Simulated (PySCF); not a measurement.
**C$_{2}$H$_{10}$NPSi$_{2}$: density, localisation and related maps**

| atom | x (Å) | y (Å) | z (Å) |
| --- | --- | --- | --- |
| P | 2.8764 | -0.9731 | 0.0560 |
| Si | 1.0516 | 0.0161 | -0.8088 |
| C | -0.4292 | -1.2121 | -0.6927 |
| N | -1.1563 | -0.8397 | 0.5091 |
| C | -1.6759 | 0.5182 | 0.4543 |
| Si | -0.1426 | 1.6665 | 0.3241 |
| H | 2.3897 | -1.0245 | 1.3495 |
| H | 3.5452 | 0.2151 | 0.2900 |
| H | 1.3975 | 0.2300 | -2.2289 |
| H | -0.1046 | -2.2480 | -0.5876 |
| H | -1.0569 | -1.1523 | -1.5966 |
| H | -1.9051 | -1.5018 | 0.6926 |
| H | -2.2583 | 0.6943 | 1.3592 |
| H | -2.3535 | 0.6715 | -0.4028 |
| H | 0.3137 | 2.0520 | 1.6651 |
| H | -0.4992 | 2.8968 | -0.3936 |

Geometry: GFN2-xTB.

Method: CAM-B3LYP/def2-SVPD, SCF density, gas phase (PySCF).

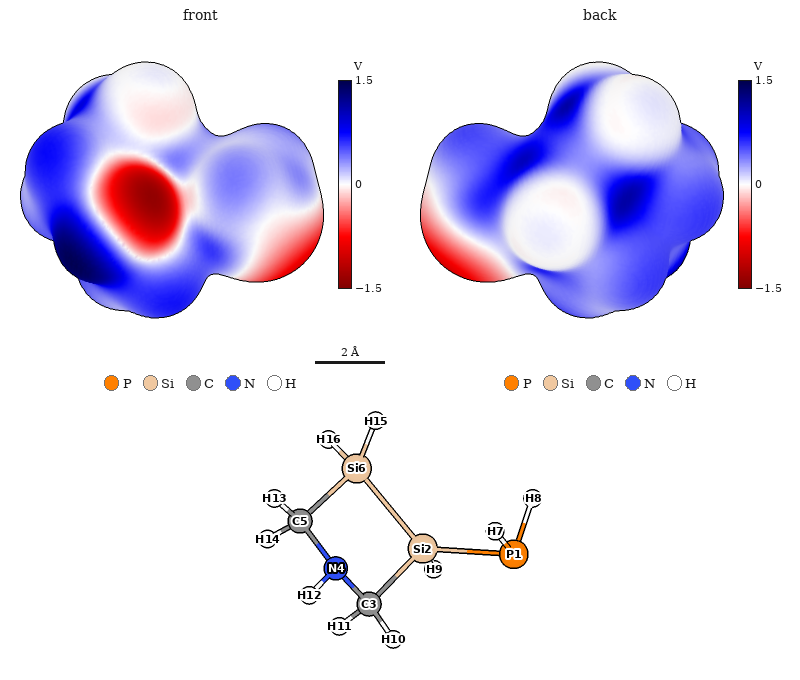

Figure 1. The electrostatic potential painted on the density surface at 0.002 e/bohr³, seen from the front and from behind; the colour scale runs from red (negative) to blue (positive). The bare structure is drawn below in the same view.

**Describe the electrostatic potential map.**

The most negative region (about −1.3 V) lies over N4, the most positive (about +1.4 V) over H12. N4 is a likely acceptor of a hydrogen bond.

**What dipole moment does the calculation give?**

Its dipole moment is 1.51 D.

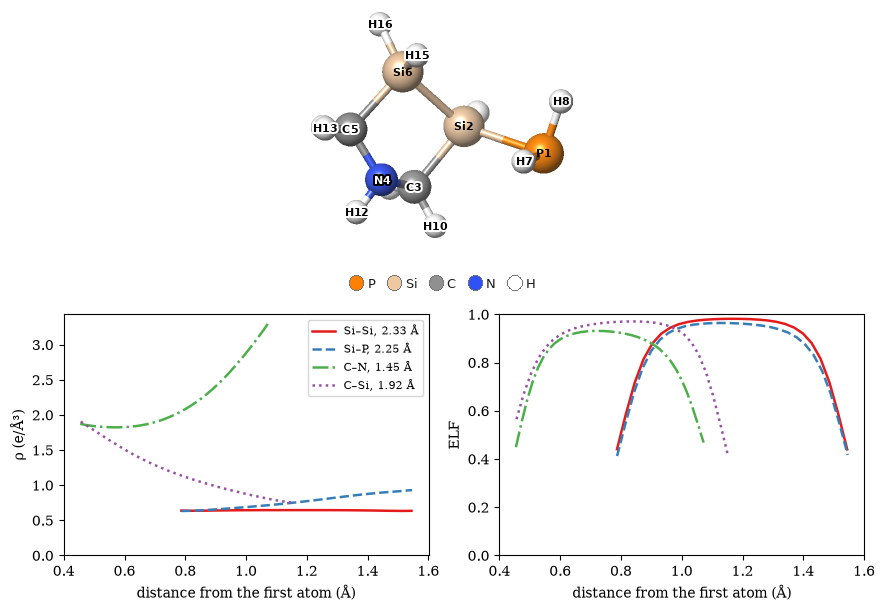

Figure 2. Total electron density and ELF along straight lines between neighbouring atoms. The curves leave out the atomic cores. The structure is drawn too.

**Compare the contacts.**

Si–Si (2.33 Å): ρ at the midpoint is about 0.65 e/Å³; the ELF peaks at about 1 between the atoms, as expected for a covalent bond.
Si–P (2.25 Å): ρ at the midpoint is about 0.74 e/Å³; the ELF peaks at about 0.95 between the atoms (a shared electron pair).
C–N (1.45 Å): the density is about 1.9 e/Å³ at the midpoint; the ELF peaks at about 0.95 between the atoms, as expected for localised, covalent bonding.
C–Si (1.92 Å): ρ is about 0.92 e/Å³ halfway; the ELF peaks at about 1 between the atoms; a shared electron pair.

Cost: the TDDFT CAM-B3LYP/def2-SVPD run behind this (16 atoms in its input) needed 90 s of wall time on one thread of Arm Neoverse N1, with a peak memory of 0.98 GiB. The host was shared, so the time is rough.
